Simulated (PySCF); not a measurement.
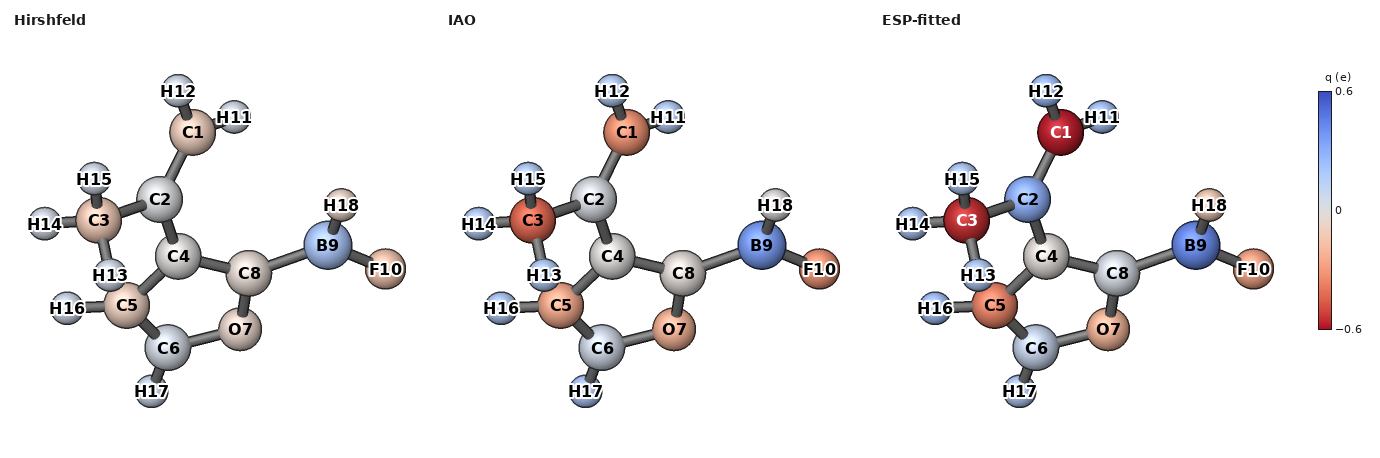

Atomic charges of one calculation by 3 schemes, on one colour scale. Computed geometry: GFN2-xTB optimisation. No frequency run is at hand to confirm it as a minimum. Level of theory: PBE0/pcSseg-1 (PySCF 2.14.0).

**Which scheme gives the most polar picture (largest mean size of the charges)?**

The ESP-fitted charges are the largest in size here, and the Hirshfeld charges the smallest.

**On which atom do the schemes disagree most?**

On C1 (from −0.57 to −0.10 e).

List the charges (e), one line for each set of equivalent atoms.

```csv
atom,Hirshfeld,IAO,ESP-fitted
C1,−0.10,−0.31,−0.57
C2,0.01,0.02,0.28
C3,−0.11,−0.42,−0.54
C4,−0.01,−0.01,−0.02
C5,−0.09,−0.24,−0.35
C6,0.03,0.05,0.08
O7,−0.05,−0.21,−0.20
C8,−0.04,−0.02,0.03
B9,0.19,0.35,0.41
F10,−0.14,−0.30,−0.26
H11,0.04,0.15,0.20
H12,0.05,0.15,0.22
H13,0.04,0.15,0.16
H14,0.05,0.15,0.17
H15,0.05,0.15,0.16
H16,0.06,0.17,0.20
H17,0.07,0.18,0.15
H18,−0.06,−0.01,−0.12
```

The geometry is semi-empirical. Around B such bond lengths and angles can be off by a tenth of an ångström or more and by several degrees, and values that hang on the shape move with them.

Time and hardware: the PBE0/pcSseg-1 NMR shielding run behind this (18 atoms in its input) took 42 s (wall time) on one thread of Arm Neoverse V1, with a peak memory of 0.86 GiB. The host was shared, so the time is rough.
